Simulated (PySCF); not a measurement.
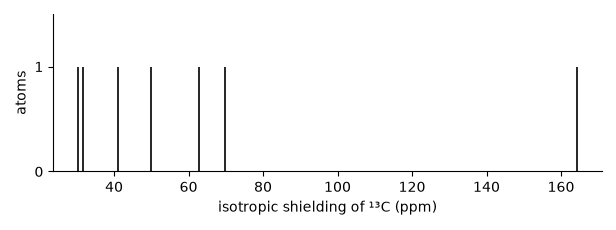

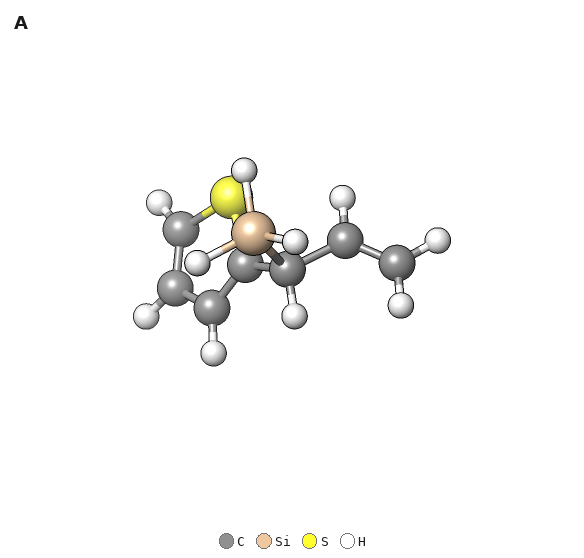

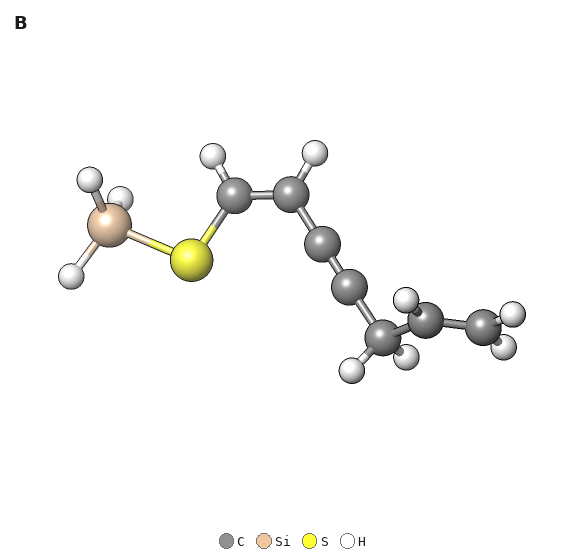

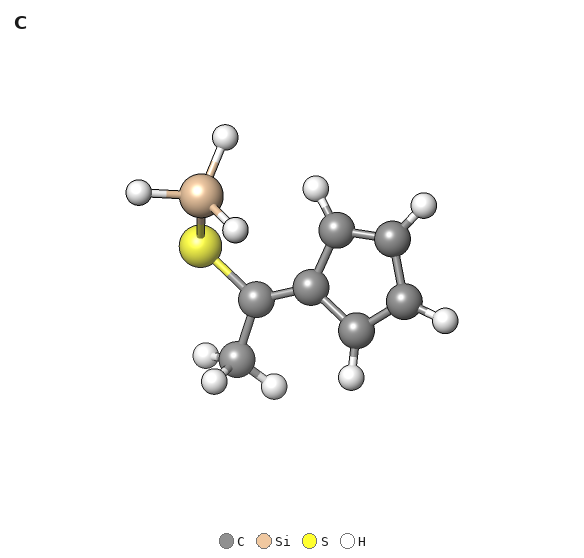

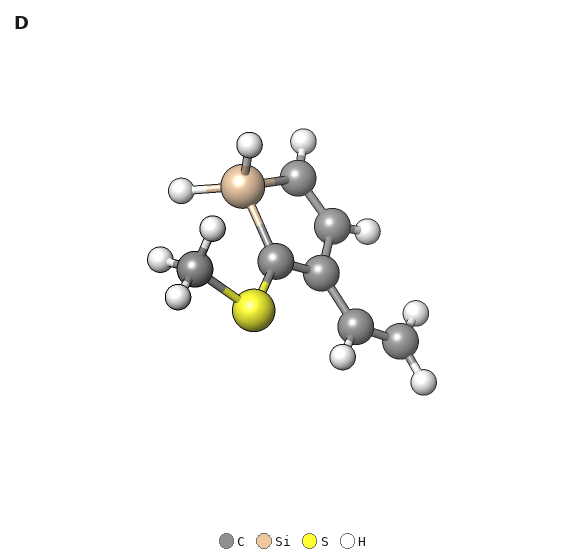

The sticks are computed shieldings of one of the molecules, for one fixed geometry (GFN2-xTB) with near-equal lines merged to their mean. Low shielding means a high chemical shift. Method: GIAO PBE0/pcSseg-1 NMR shielding, non-relativistic, gas phase (PySCF 2.14.0).

> Which molecule gives this pattern?

D, `C=CC1=C(SC)[SiH2]C=C1`. Its 7 C atoms give lines at 30.3, 31.5, 41.0, 49.8, 62.9, 69.8, 164.2 ppm.

The geometry is semi-empirical. Around Si such bond lengths and angles can be off by a tenth of an ångström or more and by several degrees, and values that hang on the shape move with them.

Cost: 4 timed runs behind this (PBE0/pcSseg-1 NMR shielding; inputs of 19 atoms) took 80 s to 1.8 min of wall time each, on one thread of Arm Neoverse N1. The hosts were shared, so the times are rough.
